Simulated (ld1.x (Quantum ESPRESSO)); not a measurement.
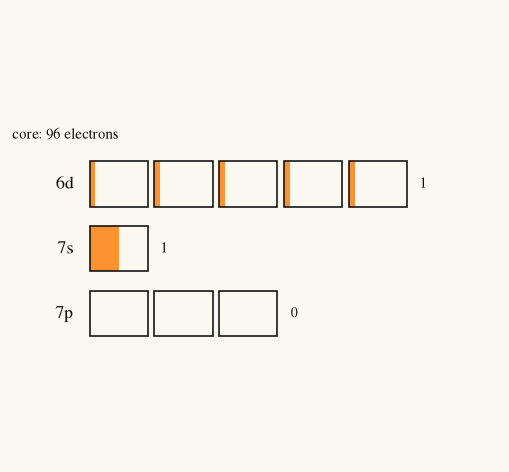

Figure 1. The valence shells of the reference configuration: a box for each of the 2l + 1 orbitals, shaded by the share of the shell that is filled, with the electron count at the right.

**Pseudopotential generation for Es (part 1 of 2)**

System: einsteinium (Es, Z = 99), core [Rn] 5f10, reference valence 6d1 7s1 7p0 (an ion of charge +1), valence charge 3.
Method: TM potential, LDA (PZ), scalar-relativistic, made with ld1.x (Quantum ESPRESSO) 7.5.

## The input
```
 &input
   title='Es', zed=99., rel=1, dft='PZ', iswitch=3,
   config='[Rn] 5f10 6d1 7s1 7p0',
   nld=3, rlderiv=4.30, eminld=-3.0, emaxld=5.0, deld=0.02
 /
 &inputp
   pseudotype=2, tm=.true., lloc=2,
   nlcc=.false.,
   file_pseudopw='Es.UPF', file_wfcaegen='ae.wfc', file_wfcncgen='nc.wfc', file_beta='beta', file_chi='chi'
 /
3
7S  1  0   1.00   0.00  2.30  2.30  0.0
7P  2  1   0.00   0.00  3.95  3.95  0.0
6D  3  2   1.00   0.00  3.50  3.50  0.0
 &test
   configts(1)='6d1 7s1 7p0'
 /
```

## Input of the test run
```
 &input
   title='Es', zed=99., rel=1, dft='PZ', iswitch=2,
   config='[Rn] 5f10 6d1 7s1 7p0'
 /
 &test
   file_pseudo='Es.UPF', nconf=10,
   configts(1)='6d1 7s1 7p0',
   configts(2)='6d1 7s2 7p0',
   configts(3)='6d1 7s0 7p0',
   configts(4)='6d1 7s1.5 7p0',
   configts(5)='6d1.5 7s1.5 7p0',
   configts(6)='6d1 7s0 7p1',
   configts(7)='6d0 7s2 7p0',
   configts(8)='6d0 7s2 7p1',
   configts(9)='6d1 7s1 7p0', lsdts(9)=1,
   configts(10)='6d1 7s2 7p0', lsdts(10)=1
 /
```

Hardware: 1 CPU thread, shared host.

Command:
```bash
ld1.x < Es.in > Es.out
```

## Output
```
     Program LD1 v.7.5
     --------------------------- All-electron run ----------------------------

     Es
     scalar relativistic calculation

     atomic number is 99.00
     dft =PZ   lsd =0 sic =0 latt =0  beta=0.20 tr2=1.0E-14
     Exchange-correlation= PZ
                           (   1   1   0   0   0   0   0)
     mesh =1297 r(mesh) =  99.97100 a.u. xmin = -7.00 dx = 0.01250
     1 Ry =  13.60569312 eV, c = 137.03599908

     n l     nl                  e(Ry)          e(Ha)          e(eV)
     1 0     1S 1( 2.00)    -10237.3582     -5118.6791   -139286.3539
     2 0     2S 1( 2.00)     -1970.7385      -985.3692    -26813.2629
     2 1     2P 1( 6.00)     -1588.2075      -794.1037    -21608.6632
     3 0     3S 1( 2.00)      -509.5661      -254.7830     -6932.9999
     3 1     3P 1( 6.00)      -405.3143      -202.6572     -5514.5824
     4 0     4S 1( 2.00)      -135.7706       -67.8853     -1847.2526
     4 1     4P 1( 6.00)      -101.8672       -50.9336     -1385.9744
     3 2     3D 1(10.00)      -325.6645      -162.8323     -4430.8913
     5 0     5S 1( 2.00)       -31.7766       -15.8883      -432.3421
     5 1     5P 1( 6.00)       -20.9054       -10.4527      -284.4320
     4 2     4D 1(10.00)       -71.5568       -35.7784      -973.5801
     6 0     6S 1( 2.00)        -5.0843        -2.5422       -69.1758
     5 2     5D 1(10.00)       -10.5568        -5.2784      -143.6332
     4 3     4F 1(14.00)       -40.6845       -20.3422      -553.5407
     6 1     6P 1( 6.00)        -2.5390        -1.2695       -34.5445
     5 3     5F 1(10.00)        -1.1658        -0.5829       -15.8618
     6 2     6D 1( 1.00)        -0.5842        -0.2921        -7.9486
     7 0     7S 1( 1.00)        -0.7823        -0.3911       -10.6437
     7 1     7P 1( 0.00)        -0.4203        -0.2101        -5.7182

     final scf error:  4.8E-15 reached in  31 iterations

     Etot =  -67628.298767 Ry,  -33814.149384 Ha, -920129.879455 eV

     Ekin =   82592.927616 Ry,   41296.463808 Ha, 1123734.027268 eV
     Encl = -173991.784921 Ry,  -86995.892461 Ha,-2367278.831563 eV
     Eh   =   24818.301727 Ry,   12409.150863 Ha,  337670.197129 eV
     Exc  =   -1047.743188 Ry,    -523.871594 Ha,  -14255.272289 eV

     normalization and overlap integrals

     s(1S/1S) =  1.000000  <r> =   0.0122  <r2> =    0.0002  r(max) =   0.0070
     s(2S/2S) =  1.000000  <r> =   0.0511  <r2> =    0.0031  r(max) =   0.0431
     s(2P/2P) =  1.000000  <r> =   0.0487  <r2> =    0.0029  r(max) =   0.0375
     s(3S/3S) =  1.000000  <r> =   0.1321  <r2> =    0.0200  r(max) =   0.1215
     s(3P/3P) =  1.000000  <r> =   0.1382  <r2> =    0.0222  r(max) =   0.1278
     s(4S/4S) =  1.000000  <r> =   0.2839  <r2> =    0.0910  r(max) =   0.2705
     s(4P/4P) =  1.000000  <r> =   0.3095  <r2> =    0.1087  r(max) =   0.2952
     s(3D/3D) =  1.000000  <r> =   0.1262  <r2> =    0.0186  r(max) =   0.1046
     s(5S/5S) =  1.000000  <r> =   0.5766  <r2> =    0.3717  r(max) =   0.5515
     s(5P/5P) =  1.000000  <r> =   0.6542  <r2> =    0.4804  r(max) =   0.6172
     s(4D/4D) =  1.000000  <r> =   0.3199  <r2> =    0.1176  r(max) =   0.2952
     s(6S/6S) =  1.000000  <r> =   1.2628  <r2> =    1.7825  r(max) =   1.1530
     s(5D/5D) =  1.000000  <r> =   0.7562  <r2> =    0.6493  r(max) =   0.6907
     s(4F/4F) =  1.000000  <r> =   0.3101  <r2> =    0.1117  r(max) =   0.2541
     s(6P/6P) =  1.000000  <r> =   1.5984  <r2> =    2.8817  r(max) =   1.4083
     s(5F/5F) =  1.000000  <r> =   1.1078  <r2> =    1.5046  r(max) =   0.8436
     s(6D/6D) =  1.000000  <r> =   2.7583  <r2> =    8.9619  r(max) =   2.1274
     s(7S/7S) =  1.000000  <r> =   3.3661  <r2> =   12.7018  r(max) =   2.9443
     s(7P/7P) =  1.000000  <r> =   4.6453  <r2> =   24.2185  r(max) =   4.0750

     ------------------------ End of All-electron run ------------------------

     --------------------- Generating NC pseudopotential ---------------------

      Generating local pot.: lloc=2, matching radius rcloc =   3.5000

      Wfc   7S  rcut= 2.293  Using Troullier-Martins method

      Wfc   7P  rcut= 3.974  Using Troullier-Martins method

     ------------------- End of pseudopotential generation -------------------

     --------------------------- All-electron run ----------------------------

     Es
     scalar relativistic calculation

     atomic number is 99.00
     dft =PZ   lsd =0 sic =0 latt =0  beta=0.20 tr2=1.0E-14
     Exchange-correlation= PZ
                           (   1   1   0   0   0   0   0)
     mesh =1297 r(mesh) =  99.97100 a.u. xmin = -7.00 dx = 0.01250
     1 Ry =  13.60569312 eV, c = 137.03599908

     n l     nl                  e(Ry)          e(Ha)          e(eV)
     1 0     1S 1( 2.00)    -10237.3582     -5118.6791   -139286.3539
     2 0     2S 1( 2.00)     -1970.7385      -985.3692    -26813.2629
     2 1     2P 1( 6.00)     -1588.2075      -794.1037    -21608.6632
     3 0     3S 1( 2.00)      -509.5661      -254.7830     -6932.9999
     3 1     3P 1( 6.00)      -405.3143      -202.6572     -5514.5824
     4 0     4S 1( 2.00)      -135.7706       -67.8853     -1847.2526
     4 1     4P 1( 6.00)      -101.8672       -50.9336     -1385.9744
     3 2     3D 1(10.00)      -325.6645      -162.8323     -4430.8913
     5 0     5S 1( 2.00)       -31.7766       -15.8883      -432.3421
     5 1     5P 1( 6.00)       -20.9054       -10.4527      -284.4320
     4 2     4D 1(10.00)       -71.5568       -35.7784      -973.5801
     6 0     6S 1( 2.00)        -5.0843        -2.5422       -69.1758
     5 2     5D 1(10.00)       -10.5568        -5.2784      -143.6332
     4 3     4F 1(14.00)       -40.6845       -20.3422      -553.5407
     6 1     6P 1( 6.00)        -2.5390        -1.2695       -34.5445
     5 3     5F 1(10.00)        -1.1658        -0.5829       -15.8618
     6 2     6D 1( 1.00)        -0.5842        -0.2921        -7.9486
     7 0     7S 1( 1.00)        -0.7823        -0.3911       -10.6437
     7 1     7P 1( 0.00)        -0.4203        -0.2101        -5.7182

     final scf error:  4.8E-15 reached in  31 iterations

     Etot =  -67628.298767 Ry,  -33814.149384 Ha, -920129.879455 eV

     Ekin =   82592.927616 Ry,   41296.463808 Ha, 1123734.027268 eV
     Encl = -173991.784921 Ry,  -86995.892461 Ha,-2367278.831563 eV
     Eh   =   24818.301727 Ry,   12409.150863 Ha,  337670.197129 eV
     Exc  =   -1047.743188 Ry,    -523.871594 Ha,  -14255.272289 eV

     normalization and overlap integrals

     s(1S/1S) =  1.000000  <r> =   0.0122  <r2> =    0.0002  r(max) =   0.0070
     s(2S/2S) =  1.000000  <r> =   0.0511  <r2> =    0.0031  r(max) =   0.0431
     s(2P/2P) =  1.000000  <r> =   0.0487  <r2> =    0.0029  r(max) =   0.0375
     s(3S/3S) =  1.000000  <r> =   0.1321  <r2> =    0.0200  r(max) =   0.1215
     s(3P/3P) =  1.000000  <r> =   0.1382  <r2> =    0.0222  r(max) =   0.1278
     s(4S/4S) =  1.000000  <r> =   0.2839  <r2> =    0.0910  r(max) =   0.2705
     s(4P/4P) =  1.000000  <r> =   0.3095  <r2> =    0.1087  r(max) =   0.2952
     s(3D/3D) =  1.000000  <r> =   0.1262  <r2> =    0.0186  r(max) =   0.1046
     s(5S/5S) =  1.000000  <r> =   0.5766  <r2> =    0.3717  r(max) =   0.5515
     s(5P/5P) =  1.000000  <r> =   0.6542  <r2> =    0.4804  r(max) =   0.6172
     s(4D/4D) =  1.000000  <r> =   0.3199  <r2> =    0.1176  r(max) =   0.2952
     s(6S/6S) =  1.000000  <r> =   1.2628  <r2> =    1.7825  r(max) =   1.1530
     s(5D/5D) =  1.000000  <r> =   0.7562  <r2> =    0.6493  r(max) =   0.6907
     s(4F/4F) =  1.000000  <r> =   0.3101  <r2> =    0.1117  r(max) =   0.2541
     s(6P/6P) =  1.000000  <r> =   1.5984  <r2> =    2.8817  r(max) =   1.4083
     s(5F/5F) =  1.000000  <r> =   1.1078  <r2> =    1.5046  r(max) =   0.8436
     s(6D/6D) =  1.000000  <r> =   2.7583  <r2> =    8.9619  r(max) =   2.1274
     s(7S/7S) =  1.000000  <r> =   3.3661  <r2> =   12.7018  r(max) =   2.9443
     s(7P/7P) =  1.000000  <r> =   4.6453  <r2> =   24.2185  r(max) =   4.0750

     ------------------------ End of All-electron run ------------------------

     Computing logarithmic derivative in   4.31091
     Computing logarithmic derivative in   4.31091
     Computing the partial wave expansion
     R is outside the sphere for l=    0 j= 0.00
     R is outside the sphere for l=    1 j= 0.00
       no projector for channel:   2

     ---------------------- Testing the pseudopotential ----------------------

     Es
     scalar relativistic calculation

     atomic number is 99.00   valence charge is  3.00
     dft =PZ   lsd =0 sic =0 latt =0  beta=0.20 tr2=1.0E-14
     mesh =1297 r(mesh) =  99.97100 xmin = -7.00 dx = 0.01250

     n l     nl             e AE (Ry)        e PS (Ry)    De AE-PS (Ry)
     3 2     6D   1( 1.00)       -0.58421       -0.58421        0.00000
     1 0     7S   1( 1.00)       -0.78230       -0.78230       -0.00000
     2 1     7P   1( 0.00)       -0.42028       -0.42028        0.00000

     eps = 4.7E-15  iter = 11

     Etot =  -67628.298767 Ry,  -33814.149384 Ha, -920129.879455 eV
     Etotps =    -2.348070 Ry,      -1.174035 Ha,     -31.947116 eV

     Ekin =       1.937007 Ry,       0.968503 Ha,      26.354320 eV
     Encl =      -5.211473 Ry,      -2.605737 Ha,     -70.905705 eV
     Ehrt =       1.174269 Ry,       0.587134 Ha,      15.976741 eV
     Ecxc =      -0.641550 Ry,      -0.320775 Ha,      -8.728737 eV
     Epseu=       0.393678 Ry,       0.196839 Ha,       5.356265 eV

     ---------------------- End of pseudopotential test ----------------------
```

## Output of the test run (extracts)
```
     ---------------------- Testing the pseudopotential ----------------------

     Es
     scalar relativistic calculation

     atomic number is 99.00   valence charge is  3.00
     dft =PZ   lsd =0 sic =0 latt =0  beta=0.20 tr2=1.0E-14
     mesh =1297 r(mesh) =  99.97100 xmin = -7.00 dx = 0.01250

     n l     nl             e AE (Ry)        e PS (Ry)    De AE-PS (Ry)
     3 2     6D   1( 1.00)       -0.58421       -0.58421        0.00000
     1 0     7S   1( 1.00)       -0.78230       -0.78230       -0.00000
     2 1     7P   1( 0.00)       -0.42028       -0.42028        0.00000

     eps = 5.1E-15  iter = 11

     Etot =  -67628.298767 Ry,  -33814.149383 Ha, -920129.879453 eV
     Etotps =    -2.348070 Ry,      -1.174035 Ha,     -31.947116 eV

     Ekin =       1.937007 Ry,       0.968503 Ha,      26.354320 eV
     Encl =      -5.211473 Ry,      -2.605737 Ha,     -70.905705 eV
     Ehrt =       1.174269 Ry,       0.587134 Ha,      15.976741 eV
     Ecxc =      -0.641550 Ry,      -0.320775 Ha,      -8.728737 eV
     Epseu=       0.393678 Ry,       0.196839 Ha,       5.356265 eV

     ---------------------- End of pseudopotential test ----------------------

     ---------------------- Testing the pseudopotential ----------------------

     Es
     scalar relativistic calculation

     atomic number is 99.00   valence charge is  3.00
     dft =PZ   lsd =0 sic =0 latt =0  beta=0.20 tr2=1.0E-14
     mesh =1297 r(mesh) =  99.97100 xmin = -7.00 dx = 0.01250

     n l     nl             e AE (Ry)        e PS (Ry)    De AE-PS (Ry)
     3 2     6D   1( 1.00)       -0.13868       -0.13359       -0.00508  !
     1 0     7S   1( 2.00)       -0.36517       -0.36638        0.00122
     2 1     7P   1( 0.00)       -0.08579       -0.08579        0.00000

     eps = 9.2E-15  iter = 17

     Etot =  -67628.867261 Ry,  -33814.433630 Ha, -920137.614205 eV
     Etotps =    -2.918016 Ry,      -1.459008 Ha,     -39.701631 eV
     dEtot_ae =      -0.568494 Ry
     dEtot_ps =      -0.569946 Ry,   Delta E=       0.001453 Ry

     Ekin =       1.885141 Ry,       0.942570 Ha,      25.648644 eV
     Encl =      -6.917134 Ry,      -3.458567 Ha,     -94.112408 eV
     Ehrt =       2.343752 Ry,       1.171876 Ha,      31.888367 eV
     Ecxc =      -0.972108 Ry,      -0.486054 Ha,     -13.226197 eV
     Epseu=       0.742334 Ry,       0.371167 Ha,      10.099962 eV

     ---------------------- End of pseudopotential test ----------------------

     ---------------------- Testing the pseudopotential ----------------------

     Es
     scalar relativistic calculation

     atomic number is 99.00   valence charge is  3.00
     dft =PZ   lsd =0 sic =0 latt =0  beta=0.20 tr2=1.0E-14
     mesh =1297 r(mesh) =  99.97100 xmin = -7.00 dx = 0.01250

     n l     nl             e AE (Ry)        e PS (Ry)    De AE-PS (Ry)
     3 2     6D   1( 1.00)       -1.09342       -1.08205       -0.01137  !
     1 0     7S   1( 0.00)       -1.23983       -1.21768       -0.02215  !
     2 1     7P   1( 0.00)       -0.79437       -0.79167       -0.00270

     eps = 4.3E-15  iter =  7

     Etot =  -67627.290018 Ry,  -33813.645009 Ha, -920116.154722 eV
     Etotps =    -1.346187 Ry,      -0.673094 Ha,     -18.315814 eV
     dEtot_ae =       1.008749 Ry
     dEtot_ps =       1.001882 Ry,   Delta E=       0.006867 Ry

     Ekin =       1.884478 Ry,       0.942239 Ha,      25.639624 eV
     Encl =      -3.273933 Ry,      -1.636967 Ha,     -44.544132 eV
     Ehrt =       0.358962 Ry,       0.179481 Ha,       4.883933 eV
     Ecxc =      -0.315694 Ry,      -0.157847 Ha,      -4.295238 eV

     ---------------------- End of pseudopotential test ----------------------

     ---------------------- Testing the pseudopotential ----------------------

     Es
     scalar relativistic calculation

     atomic number is 99.00   valence charge is  3.00
     dft =PZ   lsd =0 sic =0 latt =0  beta=0.20 tr2=1.0E-14
     mesh =1297 r(mesh) =  99.97100 xmin = -7.00 dx = 0.01250

     n l     nl             e AE (Ry)        e PS (Ry)    De AE-PS (Ry)
     3 2     6D   1( 1.00)       -0.35123       -0.34911       -0.00212
     1 0     7S   1( 1.50)       -0.56643       -0.56778        0.00135
     2 1     7P   1( 0.00)       -0.24498       -0.24498        0.00000

     eps = 4.8E-15  iter = 12

     Etot =  -67628.635225 Ry,  -33814.317613 Ha, -920134.457203 eV
     Etotps =    -2.685195 Ry,      -1.342597 Ha,     -36.533937 eV
     dEtot_ae =      -0.336458 Ry
     dEtot_ps =      -0.337125 Ry,   Delta E=       0.000667 Ry

     Ekin =       1.929728 Ry,       0.964864 Ha,      26.255290 eV
     Encl =      -6.107237 Ry,      -3.053618 Ha,     -83.093186 eV
     Ehrt =       1.728023 Ry,       0.864012 Ha,      23.510954 eV
     Ecxc =      -0.810840 Ry,      -0.405420 Ha,     -11.032038 eV
     Epseu=       0.575130 Ry,       0.287565 Ha,       7.825043 eV

     ---------------------- End of pseudopotential test ----------------------

     ---------------------- Testing the pseudopotential ----------------------

     Es
     scalar relativistic calculation

     atomic number is 99.00   valence charge is  3.00
     dft =PZ   lsd =0 sic =0 latt =0  beta=0.20 tr2=1.0E-14
     mesh =1297 r(mesh) =  99.97100 xmin = -7.00 dx = 0.01250

     n l     nl             e AE (Ry)        e PS (Ry)    De AE-PS (Ry)
     3 2     6D   1( 1.50)       -0.12785       -0.12403       -0.00381
     1 0     7S   1( 1.50)       -0.35836       -0.35697       -0.00139
     2 1     7P   1( 0.00)       -0.08571       -0.08571        0.00000

     eps = 3.5E-15  iter = 21

     Etot =  -67628.753125 Ry,  -33814.376562 Ha, -920136.061307 eV
     Etotps =    -2.801570 Ry,      -1.400785 Ha,     -38.117298 eV
     dEtot_ae =      -0.454358 Ry
     dEtot_ps =      -0.453500 Ry,   Delta E=      -0.000858 Ry

     Ekin =       2.391205 Ry,       1.195603 Ha,      32.534004 eV
     Encl =      -7.199474 Ry,      -3.599737 Ha,     -97.953834 eV
     Ehrt =       2.373946 Ry,       1.186973 Ha,      32.299185 eV
     Ecxc =      -0.977807 Ry,      -0.488903 Ha,     -13.303739 eV
     Epseu=       0.610560 Ry,       0.305280 Ha,       8.307085 eV

     ---------------------- End of pseudopotential test ----------------------

     ---------------------- Testing the pseudopotential ----------------------

     Es
     scalar relativistic calculation

     atomic number is 99.00   valence charge is  3.00
     dft =PZ   lsd =0 sic =0 latt =0  beta=0.20 tr2=1.0E-14
     mesh =1297 r(mesh) =  99.97100 xmin = -7.00 dx = 0.01250

     n l     nl             e AE (Ry)        e PS (Ry)    De AE-PS (Ry)
     3 2     6D   1( 1.00)       -0.67701       -0.67188       -0.00513  !
     1 0     7S   1( 0.00)       -0.85711       -0.84812       -0.00899  !
     2 1     7P   1( 1.00)       -0.48224       -0.47973       -0.00251

     eps = 7.7E-16  iter =  8

     Etot =  -67627.931391 Ry,  -33813.965695 Ha, -920124.881045 eV
     Etotps =    -1.983027 Ry,      -0.991514 Ha,     -26.980457 eV
     dEtot_ae =       0.367376 Ry
     dEtot_ps =       0.365043 Ry,   Delta E=       0.002333 Ry

     Ekin =       1.987125 Ry,       0.993563 Ha,      27.036216 eV
     Encl =      -4.623131 Ry,      -2.311565 Ha,     -62.900897 eV
     Ehrt =       0.996030 Ry,       0.498015 Ha,      13.551681 eV
     Ecxc =      -0.548676 Ry,      -0.274338 Ha,      -7.465114 eV
     Epseu=       0.205624 Ry,       0.102812 Ha,       2.797658 eV

     ---------------------- End of pseudopotential test ----------------------

     ---------------------- Testing the pseudopotential ----------------------

     Es
     scalar relativistic calculation

     atomic number is 99.00   valence charge is  3.00
     dft =PZ   lsd =0 sic =0 latt =0  beta=0.20 tr2=1.0E-14
     mesh =1297 r(mesh) =  99.97100 xmin = -7.00 dx = 0.01250

     n l     nl             e AE (Ry)        e PS (Ry)    De AE-PS (Ry)
     3 2     6D   1( 0.00)       -0.64323       -0.62275       -0.02048  !
     1 0     7S   1( 2.00)       -0.82394       -0.82667        0.00272
     2 1     7P   1( 0.00)       -0.44433       -0.44643        0.00209

     eps = 6.4E-16  iter = 12

     Etot =  -67628.488176 Ry,  -33814.244088 Ha, -920132.456495 eV
     Etotps =    -2.546997 Ry,      -1.273499 Ha,     -34.653662 eV
     dEtot_ae =      -0.189409 Ry
     dEtot_ps =      -0.198927 Ry,   Delta E=       0.009518 Ry

     Ekin =       0.633473 Ry,       0.316736 Ha,       8.618838 eV
     Encl =      -4.357459 Ry,      -2.178730 Ha,     -59.286253 eV
     Ehrt =       1.077100 Ry,       0.538550 Ha,      14.654692 eV
     Ecxc =      -0.611179 Ry,      -0.305589 Ha,      -8.315507 eV
     Epseu=       0.711068 Ry,       0.355534 Ha,       9.674569 eV

     ---------------------- End of pseudopotential test ----------------------
```

(Continued in part 2.) Outcome of the run: generated, with a ghost state.

The run behind this took 3.3 s (wall time) on one thread (processor not recorded).
